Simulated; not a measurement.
## free-standing triangular Co monolayer, spacing 2.8 A: parallel and opposed starts

Does free-standing triangular Co monolayer, spacing 2.8 A prefer parallel or opposed moments?

Program: an electronic-structure code. Level of theory: LDA; plane-wave spin-polarised DFT, collinear, PAW, self-consistent single point; PAW set soft_1. Results are calculated unless marked as measured.

### Step 1. The structure

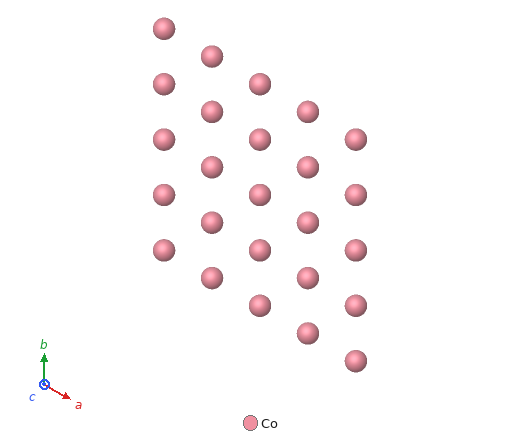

Start, viewed from above; cobalt pink. 4×4×1 cells are drawn. Some periodic images of atoms are drawn too.

The cell holds 1 atom: 1 Co. Cell: a = 2.800 Å, b = 2.800 Å, c = 14.000 Å, α = 90.0°, β = 90.0°, γ = 120.0°. model lattice. Vacuum lies along c.

### Step 2. Start 1: ferro +

The first start has every moment pointing the same way.

input.yaml

```yaml
crystal:
  lattice:
    - [2.8, 0.0, 0.0]
    - [-1.4, 2.424871, 0.0]
    - [0.0, 0.0, 14.0]
  atoms:
    - { symbol: Co, position: [0.0, 0.0, 0.5], spin: 2.0 }
magnetization:
  spin_polarized: true
kpoints:
  mp_grid: { grid: [16, 16, 1] }
hamiltonian:
  xc: lda
  pseudopotentials: { kind: paw, paw: { folder: soft_1 }, xc_functional: pbe }
scf:
  occupations: { method: fermi_dirac, width: 0.1 }
  lower_state_search: "off"
checkpoint:
  write: ground.run
  compress: false
  write_wavefunctions: false
  write_every: 100000
```

The run is started by

```sh
> dft run input.yaml --threads 4 --pin off --max-ram 8192MiB --backend cpu --events-out ev --progress --plain --runs-dir out
```

Numbers of over 12 decimals in the logs are rounded to 6 here.

Log:

```text
Engine: dft, aarch64-unknown-linux-gnu
Pseudopotentials: kind: paw
Pseudopotential: Co, paw, valence charge 17, recommended cutoff 420 eV (normal), soft_1/Co.paw
Functional definition: SPW92
  exchange = slater_x
  correlation = pw_c
Crystal: 1 atoms, lattice volume = 95.055 Å³
Basis set: ecut = 420 eV, 1871 PW (Γ)
Bands: 14, of which v1, the nominal top of the filled ones, is band 9 counted from 1 (8 counted from 0)
Symmetry: 24 space group operations
Space group: P6/mmm (ITA 191), of the structure as read, at distance tolerance 4.6e-5 Å
Magnetic group: BNS 191.233 (UNI 1463), of the structure as read, at distance tolerance 4.6e-5 Å
k-points: 30 of 256
Non-local potential: Co, projectors of the file, l = 0: 3, l = 1: 2, l = 2: 3, l = 3: 1
PAW form: soft (Blöchl's): semilocal exchange-correlation on the pseudo side does not see the compensation charge
PAW frozen core: Co, regenerated for the run's functional, and the local potential with it (the file was generated under x = pbe(κ = 0.804, μ = 0.219515), c = pbe(β = 0.066725))
PAW one-centre angular grid: Co, 590 points (default); XC on 64 Gauss nodes
Initial density: superposition of atomic densities (neutral atoms: chi_scale 0, normalization atom)
Starting moments: Σ|m| = 2 μB on 1 of 1 site
Initial wavefunctions: pseudopotential atomic-orbital guess
Functional: x = slater, c = lda
SCF iter   1: F=—  HF=-5060.261587 eV  |F-HF|=—  |Δ(HF+E_count)|=         —  Δρ=3.42e-2 (↑3.42e-2 ↓3.14e-2)  dr2=3.15e0  dr2_m=4.90e-2  M=1.889 μB ∫|m|=1.898 μB  β_m=1.00  ethr=3.10e-3  ⟨swp⟩=6.0  Hψ=4664  notcnv=0
preconditioner: auto → LDOS  [metal: Δε(μ)=0.042 eV  Ē_g=8.152 eV  σ=0.100 eV  W_gap=0.11  n_scr=8 (ndim 8)  ℏωp=11.4 eV  f_vac=0.692  D(μ)=4.37/eV (n_scr^D=42)]
spin=Collinear: LDOS preconditioning applied to the charge; magnetization (m = ρ↑ − ρ↓) channel mixes plain (no charge-response kernel on spin).
SCF iter   2: F=—  HF=-5060.019070 eV  |F-HF|=—  |Δ(HF+E_count)|=   2.43e-1  Δρ=2.41e-2 (↑2.41e-2 ↓9.47e-3)  dr2=1.14e0  dr2_m=5.04e-2  M=1.946 μB ∫|m|=1.990 μB  β_m=1.00  ethr=3.10e-3  ⟨swp⟩=2.9  Hψ=1873  notcnv=0  defer=15
SCF iter   3: F=—  HF=-5059.843841 eV  |F-HF|=—  |Δ(HF+E_count)|=   1.75e-1  Δρ=9.99e-3 (↑9.99e-3 ↓6.66e-3)  dr2=2.33e-1  dr2_m=2.07e-2  M=1.979 μB ∫|m|=2.041 μB  β_m=1.00  ethr=3.10e-3  ⟨swp⟩=2.5  Hψ=1257  notcnv=0  defer=15
SCF iter   4: F=—  HF=-5059.793769 eV  |F-HF|=—  |Δ(HF+E_count)|=   5.01e-2  Δρ=4.30e-3 (↑4.30e-3 ↓4.09e-3)  dr2=2.98e-2  dr2_m=5.92e-3  M=1.993 μB ∫|m|=2.082 μB  β_m=1.00  ethr=1.37e-3  ⟨swp⟩=2.2  Hψ=1331  notcnv=0  defer=14
SCF iter   5: F=—  HF=-5059.802878 eV  |F-HF|=—  |Δ(HF+E_count)|=   9.11e-3  Δρ=3.14e-3 (↑1.36e-3 ↓3.14e-3)  dr2=3.29e-3  dr2_m=2.89e-3  M=2.002 μB ∫|m|=2.113 μB  β_m=1.00  ethr=1.75e-4  ⟨swp⟩=2.0  Hψ=1207  notcnv=0  defer=13
SCF iter   6: F=—  HF=-5059.811846 eV  |F-HF|=—  |Δ(HF+E_count)|=   8.97e-3  Δρ=1.28e-3 (↑7.89e-4 ↓1.28e-3)  dr2=1.79e-3  dr2_m=1.40e-4  M=2.004 μB ∫|m|=2.122 μB  β_m=0.30  ethr=1.94e-5  ⟨swp⟩=2.1  Hψ=1316  notcnv=0  defer=11
Mixer restart at iter 6: flushing history
spin-set hold released at iteration 6 (site moments contracting): the magnetisation degrees of freedom join the quasi-Newton model from the next iteration; the mixer history was flushed
SCF iter   7: F=—  HF=-5059.818686 eV  |F-HF|=—  |Δ(HF+E_count)|=   6.84e-3  Δρ=1.09e-3 (↑4.91e-4 ↓1.09e-3)  dr2=1.02e-3  dr2_m=2.07e-4  M=2.004 μB ∫|m|=2.125 μB  β_m=0.65  ethr=1.05e-5  ⟨swp⟩=1.0  Hψ=872  notcnv=0  defer=10
SCF iter   8: F=—  HF=-5059.825654 eV  |F-HF|=—  |Δ(HF+E_count)|=   6.97e-3  Δρ=6.10e-4 (↑2.53e-4 ↓6.10e-4)  dr2=1.70e-4  dr2_m=1.48e-4  M=2.007 μB ∫|m|=2.137 μB  β_m=0.79  ethr=6.03e-6  ⟨swp⟩=2.0  Hψ=1614  notcnv=0  defer=10
SCF iter   9: F=—  HF=-5059.825700 eV  |F-HF|=—  |Δ(HF+E_count)|=   4.66e-5  Δρ=2.02e-4 (↑1.24e-4 ↓2.02e-4)  dr2=3.24e-5  dr2_m=1.02e-5  M=2.006 μB ∫|m|=2.137 μB  β_m=0.75  ethr=1.00e-6  ⟨swp⟩=1.6  Hψ=997  notcnv=0  defer=9
SCF iter  10: F=—  HF=-5059.825733 eV  |F-HF|=—  |Δ(HF+E_count)|=   3.27e-5  Δρ=7.99e-5 (↑6.32e-5 ↓7.99e-5)  dr2=1.33e-5  dr2_m=3.68e-7  M=2.006 μB ∫|m|=2.138 μB  β_m=0.67  ethr=1.91e-7  ⟨swp⟩=2.5  Hψ=1317  notcnv=0  defer=9
SCF iter  11: F=—  HF=-5059.825731 eV  |F-HF|=—  |Δ(HF+E_count)|=   1.93e-6  Δρ=2.62e-5 (↑1.58e-5 ↓2.62e-5)  dr2=6.92e-7  dr2_m=2.79e-7  M=2.006 μB ∫|m|=2.138 μB  β_m=0.83  ethr=7.81e-8  ⟨swp⟩=2.3  Hψ=1080  notcnv=0  defer=9
SCF iter  12: F=—  HF=-5059.825733 eV  |F-HF|=—  |Δ(HF+E_count)|=   1.83e-6  Δρ=1.34e-5 (↑1.34e-5 ↓1.29e-5)  dr2=3.73e-7  dr2_m=4.78e-8  M=2.006 μB ∫|m|=2.138 μB  β_m=0.87  ethr=4.07e-9  ⟨swp⟩=2.2  Hψ=1114  notcnv=0  defer=9
iter 13 did not close the SCF: its close was put off for the exchange–correlation potential of the local minority spin (scf_convergence_deferred on its scf_iter line)
SCF iter  13: F=-5059.825733 eV  HF=-5059.825733 eV  |F-HF|=4.76e-9  |Δ(HF+E_count)|=   2.08e-7  Δρ=3.01e-6 (↑3.01e-6 ↓2.25e-6)  dr2=1.87e-8  dr2_m=6.51e-10  M=2.006 μB ∫|m|=2.138 μB  β_m=0.93  ethr=5.88e-10  ⟨swp⟩=1.0  Hψ=1973  notcnv=0
iter 14 met the thresholds in force, and the SCF goes on: an eigenvalue changes by 1.75 meV, over its tolerance of 1.00 meV (output.eigenvalues, Limitations)
SCF iter  14: F=-5059.825733 eV  HF=-5059.825733 eV  |F-HF|=2.91e-11  |Δ(HF+E_count)|=   1.06e-9  Δρ=2.90e-7 (↑2.90e-7 ↓2.15e-7)  dr2=1.71e-10  dr2_m=3.61e-12  M=2.006 μB ∫|m|=2.138 μB  β_m=0.88  ethr=1.10e-10  ⟨swp⟩=1.0  Hψ=2173  notcnv=0
SCF iter  15: F=-5059.825733 eV  HF=-5059.825733 eV  |F-HF|=4.55e-12  |Δ(HF+E_count)|=  1.19e-10  Δρ=2.76e-8 (↑2.60e-8 ↓2.76e-8)  dr2=6.80e-13  dr2_m=4.33e-13  M=2.006 μB ∫|m|=2.138 μB  ethr=1.01e-12  ⟨swp⟩=1.0  Hψ=2319  notcnv=0
SCF 1 converged in 15 iterations: F = -5059.825733 eV  dr2 = 6.80e-13
  greatest PAW one-centre occupation: 1.003 electrons in one spin orbital (limit 2), on the Co atom at site 0 (counted from 0), in its partial waves of l = 1
SCF converged after 15 iterations
an eigenvalue changed by more than its tolerance at an iteration that met the thresholds in force, so the SCF went on 1 time: the last check found none over its tolerance
Magnetization: 2.0061 μB (9.5031 up, 7.4969 down)
Absolute magnetization: 2.1378 μB (∫|ρ↑−ρ↓|, with the PAW one-centre terms)
Spin contamination: 0.0436 ħ² per cell (⟨S²⟩ above its minimum at these occupations)
Per-site moments (μB) at R_I (Å): [(2.055381, 1.155000)]
Free energy (F): -5059.825733 eV
Harris-Foulkes:  -5059.825733 eV  (|F-HF|=4.55e-12)
Internal energy: -5059.716946 eV  (E = F + TS)
E sigma→0 (E₀):  -5059.771339 eV
Entropy (-TS):   -0.108788 eV (-108.788 meV/atom)
Fermi energy:    -2.233766 eV
--- Per-component energies (eV) ---
  E_band       = -586.404354
  E_kinetic    = 285.823680
  E_local      = -10462.356146  (includes V_loc(G=0)·N_el)
  E_nonlocal   = 442.575466
  E_hartree    = 4909.483540
  E_xc         = -86.275611
  E_vxc        = -111.385875  (∫ρ·V_xc dr)
  E_paw        = -1511.217931  (= ΣΔE_a)
  E_vpaw       = -560.028619  (= ΣTr[D̂ρ^β])
  E_aug_tail   = -0.000027  (compensation charges beyond the density's cutoff)
  E_ewald      = 1361.831832
  E_core_change = 0.418251  (= ΣΔE_core)
  E_smearing   = -0.108788  (= −TS)
  E_closure    = 0.000000  (closes the sum)
  Σ components = -5059.825733   (vs F -5059.825733, Δ=0.00e0)
```

Wall time 3 s (4 threads of Arm Neoverse V1, shared host); peak memory 0.33 GiB; 8.5 s of CPU time.

In the SCF lines HF is the Harris–Foulkes energy and dr2 the Hartree energy of the density residual, in eV; the loop may stop once dr2 is under the threshold and the program's other checks hold. Hψ counts applications of the Hamiltonian.

Site moment by atom:

| atom | site moment (μB) |
| --- | --- |
| Co1 | 2.06 |

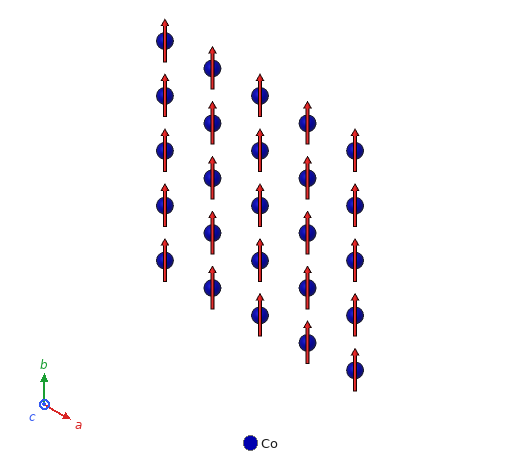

Site moment as arrows, the longest 2.06 μB. Up and down stand for the sign. Arrows give size and sign along the axis of quantisation, drawn up and down the page. 4×4×1 cells are drawn. Some periodic images of atoms are drawn too.

The run ends ferromagnetic, with moments up to 2.06 μB.

### Step 3. Run 2 (antiferro q=(0,1/2,0) +−)

Wavevectors q are in fractions of the reciprocal vectors of the first cell as typed.

Now an order with opposed moments, at the same cutoff and smearing.

This order needs a doubled cell of 2 atoms.

input.yaml, the sections that differ from step 2:

```yaml
crystal:
  lattice:
    - [2.8, 0.0, 0.0]
    - [-2.8, 4.849742, 0.0]
    - [0.0, 0.0, 14.0]
  atoms:
    - { symbol: Co, position: [0.0, 0.0, 0.5], spin: 2.0 }
    - { symbol: Co, position: [0.0, 0.5, 0.5], spin: -2.0 }
kpoints:
  mp_grid: { grid: [16, 8, 1] }
# magnetization, hamiltonian, scf, checkpoint: as in step 2
```

Log:

```text
[...]
Crystal: 2 atoms, lattice volume = 190.110 Å³
Basis set: ecut = 420 eV, 3715 PW (Γ)
Bands: 23, of which v1, the nominal top of the filled ones, is band 17 counted from 1 (16 counted from 0)
Symmetry: 8 space group operations
[...]
k-points: 41 of 128
[...]
Starting moments: Σ|m| = 4 μB on 2 of 2 sites
Starting magnetic order: antiferromagnet; a translation exchanges its spin sublattices: spin-degenerate at every k-point
[...]
SCF iter   1: F=—  HF=-10120.258659 eV  |F-HF|=—  |Δ(HF+E_count)|=         —  Δρ=3.54e-2 (↑3.54e-2 ↓3.54e-2)  dr2=7.19e0  dr2_m=1.32e-1  M=0.000 μB ∫|m|=3.685 μB  β_m=0.30  ethr=3.10e-3  ⟨swp⟩=6.9  Hψ=4597  notcnv=0
[...]
SCF iter  17: F=-10119.272168 eV  HF=-10119.272168 eV  |F-HF|=3.46e-11  |Δ(HF+E_count)|=  8.84e-10  Δρ=7.80e-8 (↑7.80e-8 ↓7.80e-8)  dr2=2.74e-11  dr2_m=3.05e-12  M=0.000 μB ∫|m|=4.093 μB  ethr=1.70e-12  ⟨swp⟩=1.0  Hψ=2473  notcnv=0
SCF 1 converged in 17 iterations: F = -10119.272168 eV  dr2 = 2.74e-11
[...]
SCF converged after 17 iterations
[...]
Magnetization: 0.0000 μB (17.0000 up, 17.0000 down)
Absolute magnetization: 4.0932 μB (∫|ρ↑−ρ↓|)
[...]
Per-site moments (μB) at R_I (Å): [(1.977841, 1.155000), (-1.977841, 1.155000)]
Free energy (F): -10119.272168 eV
[...]
Internal energy: -10118.925847 eV  (E = F + TS)
E sigma→0 (E₀):  -10119.099007 eV
Entropy (-TS):   -0.346321 eV (-173.161 meV/atom)
Fermi energy:    -2.207828 eV
[...]
```

Elapsed: 4.5 s, on 4 threads; peak memory 0.57 GiB.

Site moment by atom:

| atom | site moment (μB) |
| --- | --- |
| Co1 | 1.98 |
| Co2 | -1.98 |

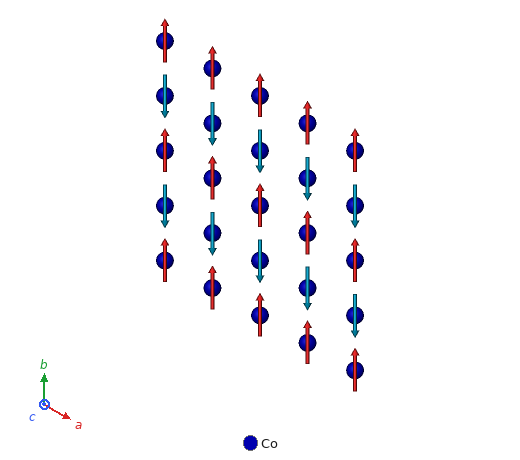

Site moment as arrows, the longest 1.98 μB. Up and down stand for the sign. Arrows give size and sign along the axis of quantisation, drawn up and down the page. The two directions have two colours. 4×2×1 cells are drawn. Some periodic images of atoms are drawn too.

The run ends antiferromagnetic, with moments up to 1.98 μB, 190 meV an atom above the first run in free energy.

### Step 4. Ranking

Lowest of the starts tried; no proof of the ground state. Ranking, by row:

| typed order | final state | order kept | energy over the lowest (meV an atom) | energy (meV a magnetic atom) | largest moment (μB) | net moment (μB a cell) | atoms |
| --- | --- | --- | --- | --- | --- | --- | --- |
| ferro + | ferromagnetic | yes | 0 | 0 | 2.055 | 2.006 | 1 |
| antiferro q=(0,1/2,0) +- | antiferromagnetic | yes | 189.6 | 189.6 | 1.978 | 0 | 2 |

### Step 5. Results

- lowest state found: ferromagnetic (typed ferro +)
- largest site moment in that state: 2.06 μB
- net moment a cell in that state: 2.01 μB
- next state: antiferromagnetic, 190 meV a magnetic atom higher

**Reading.** Of the runs that finished, the ferromagnetic state from the start «ferro +» lies lowest, with moments up to 2.06 μB, 190 meV a magnetic atom below the next, an antiferromagnetic state. The moments on Co change by no more than 4 % between the orders, so they keep their size. These are free energies at a smearing of 0.1 eV; extrapolated to zero width the step to the next state is 222 meV a magnetic atom.

Caveats: Only free energies at a smearing of 0.1 eV are compared; with states at the Fermi level the differences shift at zero width. Only 2 distinct end states were reached, which is no proof of the ground state: further patterns and wavevectors are not in the ranking. The program's own search for lower states was off in the run that this rests on.

[Logs and program files are shortened in this print: banners, set-up blocks, solver, clock and traceback lines can be left out without a mark of their own.]

[Logs are printed without paths, hosts, clocks, repeated set-up lines and the standing remarks that a program may print on its own settings, such as how far it seeks lower states.]

[Hosts, paths, dates, database ids (printed as entryN), source tags and the programs' standing remarks are cut or masked in the printed files.]

[Where a cell is said to come from a database of computed structures, the database is the Materials Project.]
